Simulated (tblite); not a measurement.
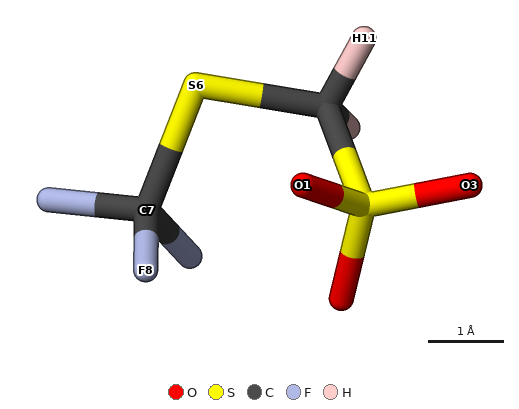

**Figure 1.** The input geometry (stick view, seen at a tilt; atoms are numbered from 1 in the order of the input). Bond lengths as drawn: C–F 1.32 to 1.36 Å, C–H 1.08 to 1.09 Å, C–S 1.78 to 1.87 Å and O–S 1.45 Å.

## Molecular dynamics of C2H2F3O3S2 (charge −1) (part 1 of 2)

C2H2F3O3S2, charge −1, SMILES O=S(=O)([O-])CSC(F)(F)F, computed with GFN2-xTB Langevin dynamics, gas phase (tblite 0.8.0).

It belongs to a series of runs on one base structure; here: H on C replaced by SCF3.

## Log
```
t/fs     T/K      E/eV
    0.0   261.5  -1046.27863
   25.0    92.0  -1046.02849
   50.0   229.9  -1045.96497
   75.0   189.8  -1045.88675
  100.0   231.7  -1045.87770
  125.0   221.0  -1045.86740
  150.0   269.3  -1045.94619
  175.0   297.5  -1045.61272
  200.0   529.8  -1045.84680
  225.0   424.1  -1045.86062
  250.0   260.3  -1045.51362
  275.0   451.3  -1045.71130
  300.0   441.3  -1045.68509
  325.0   381.6  -1045.68372
  350.0   352.0  -1045.77833
  375.0   302.2  -1045.75842
  400.0   189.8  -1045.56746
  425.0   325.7  -1045.73895
  450.0   493.2  -1045.78319
  475.0   412.4  -1045.62473
  500.0   457.8  -1045.87716
  525.0   546.3  -1046.06233
  550.0   325.5  -1045.88080
  575.0   295.2  -1045.76620
  600.0   275.2  -1045.75186
  625.0   413.1  -1045.78002
  650.0   280.9  -1045.68599
  675.0   396.9  -1045.95717
  700.0   271.4  -1045.73255
  725.0   353.4  -1045.69110
  750.0   353.2  -1045.78665
  775.0   374.3  -1045.82866
  800.0   356.6  -1045.78750
  825.0   463.7  -1045.80397
  850.0   404.7  -1045.84590
  875.0   279.4  -1045.63091
  900.0   351.9  -1045.93414
  925.0   276.0  -1045.91326
  950.0   275.4  -1045.90894
  975.0   384.8  -1045.93855
 1000.0   301.0  -1045.78374
```

## Trajectory as extended XYZ (Å, eV, eV/Å), 41 frames, from step=0 to step=40
```
12
Properties=species:S:1:pos:R:3:forces:R:3 step=0 time_fs=0.0 energy=-1046.27863 temperature=261.5
O    -0.8544    1.7988   -0.6508   -0.0034  -0.0016   0.0012
S    -1.3945    0.4580   -0.5425    0.0000   0.0013  -0.0025
O    -2.8244    0.3923   -0.2832    0.0027  -0.0022   0.0023
O    -0.9173   -0.4920   -1.5282   -0.0023   0.0016   0.0000
C    -0.6980   -0.1780    1.0681   -0.0017  -0.0032  -0.0052
S     0.9795    0.3872    1.2539   -0.0019  -0.0025  -0.0005
C     1.7269   -0.2118   -0.2892    0.0015  -0.0042   0.0009
F     1.5462    0.5305   -1.3624   -0.0027   0.0028   0.0010
F     3.0729   -0.2329   -0.0956    0.0033  -0.0017   0.0006
F     1.3973   -1.4724   -0.5589   -0.0011   0.0013   0.0046
H    -1.2789    0.2819    1.8582    0.0015   0.0029   0.0008
H    -0.7541   -1.2623    1.1046    0.0042   0.0054  -0.0030
12
Properties=species:S:1:pos:R:3:forces:R:3 step=1 time_fs=25.0 energy=-1046.02849 temperature=92.0
O    -0.8713    1.7995   -0.6618    0.5267   0.4545  -0.1038
S    -1.4173    0.4758   -0.5373   -0.7115  -1.0238  -0.7605
O    -2.8724    0.4960   -0.3141    0.8712  -0.4052   0.0600
O    -0.9480   -0.5379   -1.5111   -0.5248   1.0758   0.8765
C    -0.6788   -0.2151    1.0274    0.1332   0.1106   0.8886
S     1.0074    0.3414    1.2740    0.0646   0.3067  -0.1126
C     1.7983   -0.1965   -0.2818   -2.1244  -0.5553  -0.3436
F     1.5253    0.5714   -1.3404    0.2278  -0.5638   0.3994
F     3.0978   -0.2234   -0.1533    1.1009  -0.0643   0.0967
F     1.3981   -1.4934   -0.5206    0.5991   1.0249  -0.1507
H    -1.1718   -0.0330    1.9911   -0.1174   0.4752  -0.4437
H    -0.6399   -1.2755    0.9314   -0.0455  -0.8353  -0.4062
12
Properties=species:S:1:pos:R:3:forces:R:3 step=2 time_fs=50.0 energy=-1045.96497 temperature=229.9
O    -0.7792    1.8217   -0.7082   -0.0537   0.5267   0.3086
S    -1.4070    0.5412   -0.5287   -0.8698  -2.0926  -1.7093
O    -2.8568    0.4947   -0.2884    0.7768   0.6380   0.4562
O    -1.0473   -0.4873   -1.5170    0.0983   0.6911   0.0067
C    -0.6749   -0.2698    0.9319    0.4893   1.2165   1.0453
S     1.0088    0.3223    1.2561   -0.8520   0.1323   0.8182
C     1.7560   -0.2054   -0.2537    0.3127  -0.9297   0.0844
F     1.4303    0.4717   -1.3025    0.3502   0.6110  -0.8155
F     3.1137   -0.2268   -0.1315   -0.0123   0.5739  -0.0978
F     1.4843   -1.4868   -0.4843   -0.3012  -0.6807  -0.1947
H    -1.2731   -0.0195    1.7812   -0.2326   0.5491   0.6208
H    -0.7378   -1.3151    0.8469    0.2943  -1.2354  -0.5230
12
Properties=species:S:1:pos:R:3:forces:R:3 step=3 time_fs=75.0 energy=-1045.88675 temperature=189.8
O    -0.8009    1.8281   -0.7061    0.9484   2.5156  -0.1103
S    -1.4401    0.5839   -0.5871   -0.0003  -2.3301   1.2379
O    -2.8290    0.6032   -0.1768   -0.4296  -0.0337  -0.3466
O    -1.0545   -0.3632   -1.6174   -0.3650  -0.3343   0.1959
C    -0.6975   -0.1594    1.0454   -1.9960  -1.0906  -0.2372
S     0.9544    0.2933    1.2887    1.1258  -0.0814  -0.1443
C     1.7322   -0.3557   -0.2625    1.3565   0.9597   0.3301
F     1.4811    0.3640   -1.3258   -0.3014  -0.1043  -0.2724
F     3.1310   -0.1674   -0.1121   -1.1662  -0.3995   0.2137
F     1.6001   -1.6458   -0.5290   -0.2597   0.1364   0.1918
H    -1.3668    0.0694    1.9120    0.8440   0.5309  -0.7573
H    -0.7934   -1.2582    0.9820    0.2436   0.2315  -0.3013
12
Properties=species:S:1:pos:R:3:forces:R:3 step=4 time_fs=100.0 energy=-1045.87770 temperature=231.7
O    -0.8894    1.9119   -0.6746    1.3442   1.1774  -0.2744
S    -1.3989    0.5889   -0.5845   -2.2025  -0.7930  -0.0639
O    -2.8022    0.6182   -0.1590   -0.0405  -0.3877  -0.1038
O    -1.1595   -0.3324   -1.6727    0.4474  -0.0706  -0.0153
C    -0.7315   -0.1148    0.9748   -0.6108  -1.0486   0.3266
S     0.9811    0.2654    1.2602   -0.2222  -0.4191   0.4159
C     1.7905   -0.3775   -0.2113   -0.0590   1.3740  -0.9252
F     1.4557    0.2605   -1.3483    0.1323   0.0939   0.3267
F     3.1131   -0.1820   -0.0748    0.4126   0.1856   0.1706
F     1.6675   -1.6429   -0.4753   -0.4635  -1.5079   0.1450
H    -1.3174    0.5377    1.5962    0.1284   0.2981   0.4324
H    -1.1386   -1.1634    1.1791    1.1336   1.0979  -0.4347
12
Properties=species:S:1:pos:R:3:forces:R:3 step=5 time_fs=125.0 energy=-1045.86740 temperature=221.0
O    -0.8627    1.9791   -0.6943   -1.4246  -1.1030   0.0572
S    -1.5168    0.6505   -0.5755    0.5232   0.5824   0.2800
O    -2.9154    0.5015   -0.1009    1.2205   0.8040  -0.3909
O    -1.2128   -0.2514   -1.6748    0.0626   0.0636   0.3780
C    -0.6868    0.0097    0.9960   -0.8930  -0.0438   0.1743
S     1.0816    0.1995    1.2553   -0.8842   0.3111   0.3325
C     1.8548   -0.3676   -0.2582   -1.1102  -0.0043  -0.9296
F     1.4821    0.2130   -1.4398    0.7257  -0.4500   1.3056
F     3.1579   -0.2037   -0.0680    0.5140   0.1638  -0.4709
F     1.6671   -1.6900   -0.4174    0.0437  -0.0231  -0.2189
H    -1.2330    0.5684    1.7763    0.6554   0.1274  -0.4319
H    -1.0844   -0.9947    1.0891    0.5671  -0.4281  -0.0854
12
Properties=species:S:1:pos:R:3:forces:R:3 step=6 time_fs=150.0 energy=-1045.94619 temperature=269.3
O    -1.0398    2.0408   -0.7531   -0.3691  -1.1769   0.2925
S    -1.5378    0.6651   -0.5562    0.3697   1.7645   0.7312
O    -2.9018    0.5666   -0.0630   -0.0986   0.0420   0.0789
O    -1.2177   -0.2500   -1.6035    0.3909  -0.8309  -0.6978
C    -0.6657    0.0400    1.0058   -0.0281  -0.4005  -0.2298
S     1.0989    0.2247    1.2593   -0.1997   0.2747  -0.1752
C     1.8633   -0.4295   -0.2566   -0.2479   0.0179  -0.8208
F     1.5608    0.1238   -1.4335   -0.3355   0.1297   0.3941
F     3.1809   -0.1953   -0.1379    0.2044  -0.4179   0.2541
F     1.6867   -1.7608   -0.4496    0.2053   0.4295   0.4094
H    -1.2299    0.4947    1.7906    0.1604   1.1015   0.3956
H    -0.9020   -0.9880    1.1989   -0.0519  -0.9334  -0.6321
12
Properties=species:S:1:pos:R:3:forces:R:3 step=7 time_fs=175.0 energy=-1045.61272 temperature=297.5
O    -1.1844    2.0731   -0.7701    1.2399  -0.2864  -0.4745
S    -1.5293    0.6804   -0.5479    0.3952   1.9620   0.6836
O    -2.8123    0.6605    0.0489   -2.7975  -0.9272   0.7987
O    -1.2587   -0.2974   -1.5402    0.4332  -0.8735  -1.3712
C    -0.6432    0.0278    0.9061    0.1361  -0.5919   2.2792
S     1.0802    0.3066    1.1794    0.9709  -0.0112  -0.0583
C     1.8669   -0.4858   -0.2775    1.0458   0.4825   0.1989
F     1.5086    0.1495   -1.3816    0.5020  -0.3194   0.0643
F     3.2686   -0.3648   -0.1143   -1.5406   0.1586  -0.3581
F     1.7184   -1.7973   -0.4594   -0.3842   0.1903   0.1555
H    -1.1081    0.3558    1.8746    0.2248   0.6334  -0.9880
H    -0.7710   -1.0415    1.0596   -0.2257  -0.4173  -0.9300
12
Properties=species:S:1:pos:R:3:forces:R:3 step=8 time_fs=200.0 energy=-1045.84680 temperature=529.8
O    -1.0574    2.0489   -0.8721   -0.6410  -0.8473   0.5985
S    -1.5907    0.7274   -0.5092    0.6299   0.0036  -0.2212
O    -2.8798    0.6599    0.1923    0.2552   0.3476  -0.7303
O    -1.3559   -0.2869   -1.5337   -0.4270   0.2602   0.1161
C    -0.6348    0.0154    0.9071    1.1613  -0.7111  -0.0095
S     1.1886    0.3691    1.1286   -1.3904  -0.4392   0.3343
C     1.8712   -0.4878   -0.3090    0.8961  -0.8012   1.9843
F     1.5669    0.1185   -1.3752   -0.3736   0.5640  -2.1791
F     3.2262   -0.4841   -0.1710    0.3131   0.5151  -0.1275
F     1.6535   -1.8093   -0.3921   -0.8288  -0.0341  -0.1291
H    -1.1407    0.3419    1.7861   -0.0135   0.5341   0.5503
H    -0.8144   -1.0785    0.8497    0.4187   0.6083  -0.1870
12
Properties=species:S:1:pos:R:3:forces:R:3 step=9 time_fs=225.0 energy=-1045.86062 temperature=424.1
O    -1.0096    1.9658   -0.8243   -0.2045   0.1300   0.2909
S    -1.5871    0.6849   -0.4590   -0.3419  -0.6307  -0.3590
O    -2.9025    0.7089    0.2294    1.3025   0.0714  -0.5340
O    -1.5078   -0.2980   -1.5602    0.1085   0.4463   1.2831
C    -0.4915    0.1046    1.0514   -1.5254  -1.1498  -2.0096
S     1.2034    0.3961    1.0954    1.2445   0.3494   0.0217
C     1.9116   -0.4918   -0.3440   -1.1443  -0.1872   0.2938
F     1.6354    0.0405   -1.5182   -0.2953  -0.1943  -0.2461
F     3.2241   -0.4225   -0.2282    0.7911  -0.4429   0.1233
F     1.5323   -1.8101   -0.3478    0.4697   0.8952  -0.1809
H    -0.9551    0.7728    1.7252   -0.3694   0.0970   0.8429
H    -0.7263   -0.9721    1.1094   -0.0355   0.6155   0.4737
12
Properties=species:S:1:pos:R:3:forces:R:3 step=10 time_fs=250.0 energy=-1045.51362 temperature=260.3
O    -0.9553    1.9725   -0.6727    0.2751   0.6863  -1.0532
S    -1.5717    0.6998   -0.4521    0.4865  -2.2861   0.3555
O    -2.8017    0.7243    0.2829   -1.6453   0.5554   0.4461
O    -1.5768   -0.3957   -1.4314    0.5725   1.2667  -0.0176
C    -0.6005    0.0506    0.9940    1.6850   1.8426   0.0127
S     1.2441    0.4433    1.0559   -1.1226   0.6008  -0.0037
C     1.9266   -0.4028   -0.3525   -2.0276  -1.5129  -1.4404
F     1.5611   -0.1407   -1.6574    0.5238   0.9073   1.0510
F     3.2337   -0.3906   -0.2998    0.6163  -0.0775  -0.1159
F     1.4855   -1.7171   -0.3189    0.7444   0.1597   0.5369
H    -1.0513    0.7313    1.7537    0.5623  -1.2336  -0.3225
H    -0.6032   -1.0002    1.0467   -0.6704  -0.9088   0.5511
12
Properties=species:S:1:pos:R:3:forces:R:3 step=11 time_fs=275.0 energy=-1045.71130 temperature=451.3
O    -1.0075    1.9246   -0.7350    0.3710   1.1173   0.6353
S    -1.5738    0.6826   -0.2939    0.4451  -1.7481  -2.2524
O    -2.8540    0.7115    0.3612   -0.4247   0.3036   0.7802
O    -1.5148   -0.3001   -1.3900   -0.0768  -0.0114   0.6430
C    -0.4265   -0.1306    0.9494   -0.4440  -0.4499  -0.5578
S     1.1981    0.5103    0.9846    0.7288   0.2488  -0.6525
C     1.7907   -0.4614   -0.4265    2.3588   0.5456  -0.9808
F     1.4821   -0.0816   -1.6985   -0.0455  -0.7206   1.6835
F     3.2256   -0.2979   -0.4279   -1.6975  -0.2648   0.0579
F     1.6414   -1.7858   -0.2550   -0.1791   0.8086  -0.4718
H    -0.8730    0.0789    1.9027   -0.2062  -0.4848   0.3163
H    -0.3005   -1.1824    0.6043   -0.8299   0.6557   0.7989
12
Properties=species:S:1:pos:R:3:forces:R:3 step=12 time_fs=300.0 energy=-1045.68509 temperature=441.3
O    -1.0540    1.9531   -0.6620    0.1186  -0.8500   0.5127
S    -1.5729    0.6361   -0.2849    0.5156  -0.9572  -1.3120
O    -2.8249    0.6962    0.4431   -0.3309  -0.1631  -0.1424
O    -1.4510   -0.3941   -1.3659   -0.5089   1.3275   1.2610
C    -0.4773   -0.2563    0.9875    1.7028   1.1968  -2.1576
S     1.1880    0.5252    0.8863   -0.6744   0.3044   1.0350
C     1.8319   -0.4050   -0.4294    1.5832  -0.5758  -0.4949
F     1.3508   -0.0784   -1.5912   -0.4648  -0.3178  -0.8450
F     3.1795   -0.1517   -0.5487   -0.2050  -0.1035   0.1788
F     1.7933   -1.7607   -0.2644   -0.2747   0.5850  -0.2102
H    -0.6403   -0.0864    1.9981   -1.0706  -0.3612   1.4775
H    -0.3555   -1.2335    0.5319   -0.3908  -0.0849   0.6970
12
Properties=species:S:1:pos:R:3:forces:R:3 step=13 time_fs=325.0 energy=-1045.68372 temperature=381.6
O    -1.0220    1.9141   -0.4972   -0.1765  -0.4167  -0.4969
S    -1.5814    0.5875   -0.2583   -0.4129  -0.0826  -0.7174
O    -2.8631    0.6117    0.4340   -0.0313   0.0176   0.0332
O    -1.5174   -0.4359   -1.3060    0.0493   0.8386   0.0952
C    -0.4826   -0.0740    1.0069    1.2650   1.9789   0.8192
S     1.1967    0.5923    0.8877    0.2547  -1.0497  -0.8898
C     1.9289   -0.3837   -0.5584   -1.2775  -0.8141   1.8696
F     1.2243   -0.1857   -1.6431    0.9741   0.4885  -0.5456
F     3.2293   -0.0998   -0.5441   -0.0744   0.1729  -1.0590
F     1.8848   -1.7615   -0.3972    0.0734   0.8704   0.2671
H    -0.7480    0.5401    1.8747   -0.5376  -0.8880   0.1529
H    -0.4834   -1.1210    1.0374   -0.1064  -1.1158   0.4716
12
Properties=species:S:1:pos:R:3:forces:R:3 step=14 time_fs=350.0 energy=-1045.77833 temperature=352.0
O    -1.0671    1.8614   -0.4807   -0.2263   0.8446  -0.1485
S    -1.6532    0.5779   -0.1998   -0.1090  -0.1712   1.2605
O    -2.9379    0.5102    0.4923    0.3135   0.5851   0.2855
O    -1.6288   -0.3495   -1.2874    0.7011  -0.9961  -0.8086
C    -0.4571    0.0267    1.2083    0.2828  -0.2569  -1.1242
S     1.2573    0.5392    0.8667   -0.4299  -0.1390   0.0084
C     1.8897   -0.4314   -0.5583    0.6162   0.7690  -0.1208
F     1.3774   -0.1595   -1.7403   -0.5755  -0.0783  -0.1691
F     3.1785   -0.0119   -0.6719    0.1805  -0.0135   0.1954
F     1.9987   -1.7571   -0.4601   -0.4737  -0.1778   0.3510
H    -0.8038    0.6725    2.0369    0.3339  -1.0135  -0.4032
H    -0.3768   -1.0727    1.2660   -0.6136   0.6476   0.6736
12
Properties=species:S:1:pos:R:3:forces:R:3 step=15 time_fs=375.0 energy=-1045.75842 temperature=302.2
O    -1.2743    1.9503   -0.4823   -0.0629  -0.2115   0.4713
S    -1.6748    0.5958   -0.1134   -0.3777   0.9012  -0.5212
O    -2.8997    0.5085    0.6936    0.5997  -0.0989  -0.3264
O    -1.5976   -0.3069   -1.2434    0.0292  -0.5850   0.1538
C    -0.4389    0.0415    1.1655    0.1665  -1.0409  -1.2944
S     1.2934    0.4349    0.8277   -0.5932   0.2963   0.1458
C     1.8883   -0.4369   -0.6561    1.3969   1.1782  -0.5531
F     1.4419   -0.1759   -1.9026   -0.0677  -0.5622   1.2300
F     3.2369    0.0073   -0.7402   -1.2416  -0.6114   0.1429
F     1.9717   -1.7357   -0.4173   -0.2198  -0.1997  -0.5895
H    -0.7808    0.7478    1.8900    0.1426  -0.3065   0.7076
H    -0.6177   -1.0608    1.2743    0.2280   1.2404   0.4331
12
Properties=species:S:1:pos:R:3:forces:R:3 step=16 time_fs=400.0 energy=-1045.56746 temperature=189.8
O    -1.3686    2.0351   -0.3766   -0.0320  -0.1381  -0.8303
S    -1.6945    0.6482   -0.1178    0.1750  -1.0640   1.3521
O    -2.8188    0.4872    0.8220    0.1166  -0.0323  -0.9769
O    -1.5450   -0.4037   -1.1378   -0.4953   1.3040   0.1591
C    -0.3893    0.0544    1.0829   -0.9410   0.8941  -0.9291
S     1.2472    0.4223    0.7879    2.6939   0.9238  -0.4032
C     1.9796   -0.3793   -0.6791   -0.5407  -0.9126  -0.7654
F     1.3944   -0.2010   -1.8921    0.6604   0.4228   0.8128
F     3.3003   -0.0667   -0.7821   -1.0328  -0.0369  -0.0334
F     1.9309   -1.7270   -0.5253    0.2654   0.1463   0.0795
H    -0.5045    0.6945    1.9314   -0.7039  -0.2584   0.8116
H    -0.6396   -0.9614    1.0810   -0.1657  -1.2487   0.7232
12
Properties=species:S:1:pos:R:3:forces:R:3 step=17 time_fs=425.0 energy=-1045.73895 temperature=325.7
O    -1.3837    1.9711   -0.3537    0.1272   0.7492   0.2765
S    -1.6762    0.6000   -0.0252   -0.1619  -0.1826  -0.4146
O    -2.8662    0.3699    0.7800    0.0010   0.1089   0.3174
O    -1.5869   -0.2729   -1.1727    0.2891  -0.6319  -0.2206
C    -0.3666    0.0429    1.1868    0.5237   1.5231  -0.5804
S     1.3682    0.5890    0.7531   -1.0988  -1.0754  -0.1494
C     1.9368   -0.4754   -0.7017   -1.0612   0.5749   0.1602
F     1.4013   -0.1086   -1.8648   -0.4324  -0.3510   0.1426
F     3.2000   -0.1439   -0.8302    1.4216  -0.1172   0.1192
F     1.8830   -1.8269   -0.6145   -0.2085   0.8269   0.2248
H    -0.6985    0.6576    2.0657    0.6708  -1.2964  -0.6713
H    -0.4074   -1.0268    1.1110   -0.0707  -0.1285   0.7956
12
Properties=species:S:1:pos:R:3:forces:R:3 step=18 time_fs=450.0 energy=-1045.78319 temperature=493.2
O    -1.4163    1.9991   -0.1930    0.3050  -0.4509  -0.1241
S    -1.6806    0.5708   -0.0223    1.1901   1.3453   0.2590
O    -2.8735    0.3535    0.7506   -0.4670  -0.7476   0.6237
O    -1.5240   -0.2373   -1.2071    0.1498  -0.3816  -0.0852
C    -0.2016    0.0644    1.1729   -1.1793  -0.4549   0.1822
S     1.3683    0.6180    0.6810    1.4498   0.7780  -0.3133
C     1.9182   -0.4266   -0.7158    0.1458  -0.3603   0.5808
F     1.3054   -0.0845   -1.8118    0.2839   0.4885  -1.0366
F     3.2721   -0.3309   -0.8198   -0.3913   0.6510  -0.3592
F     1.7645   -1.7496   -0.6381   -0.4979  -0.5683   0.6450
H    -0.3682    0.6457    2.0976   -0.1969  -0.4115  -0.4336
H    -0.0268   -0.9983    1.3880   -0.7919   0.1124   0.0614
12
Properties=species:S:1:pos:R:3:forces:R:3 step=19 time_fs=475.0 energy=-1045.62473 temperature=412.4
O    -1.3982    2.0232   -0.0468   -0.2352  -0.5932  -1.0079
S    -1.6427    0.5784   -0.0141    0.8319   0.7639  -1.1653
O    -2.7937    0.2134    0.7310   -1.9172  -0.3847   1.3054
O    -1.4375   -0.3193   -1.1408    0.0928   0.9107  -0.6969
C    -0.3698    0.0603    1.0719    3.3968  -1.7705   0.5147
S     1.4172    0.6312    0.6711   -1.1551  -0.1865   0.1430
C     1.8998   -0.3850   -0.7448   -0.1088   0.1850  -0.0405
F     1.3497   -0.0067   -1.9000    0.6364   0.0165   0.1313
F     3.2650   -0.3983   -0.8764   -0.7926   0.2322  -0.2046
F     1.5601   -1.6457   -0.5524   -0.0611  -0.6706   0.0061
H    -0.4204    0.5937    1.9813   -0.5509   0.2360   1.0425
H    -0.3190   -1.0641    1.1929   -0.1369   1.2612  -0.0278
12
Properties=species:S:1:pos:R:3:forces:R:3 step=20 time_fs=500.0 energy=-1045.87716 temperature=457.8
O    -1.3813    1.9215   -0.1568   -0.0170  -0.2583   0.5727
S    -1.6070    0.4897    0.0330    1.4090   0.8224  -2.0887
O    -2.7756    0.1399    0.7811   -0.6698  -0.4291   0.8397
O    -1.4514   -0.2199   -1.2510    0.2029  -0.1402   1.2105
C    -0.1542   -0.0380    1.1754   -0.7549  -0.9002  -0.3414
S     1.4006    0.6664    0.7338    0.0330  -0.2407  -0.9544
C     1.7787   -0.3370   -0.7538    0.9770   0.1947  -0.3042
F     1.5020    0.0857   -1.9880   -1.3624  -0.0895   0.2945
F     3.1371   -0.3216   -0.8805    0.4927  -0.5594   0.8018
F     1.4111   -1.6153   -0.5728    0.1303   0.6181  -0.4318
H    -0.3291    0.4396    2.1232   -0.5044  -0.1193   0.3442
H    -0.1275   -1.1600    1.2425    0.0637   1.1015   0.0573
```

Time and hardware: the tblite run behind this (12 atoms in its input) took 50 s of wall time on one thread (processor not recorded).
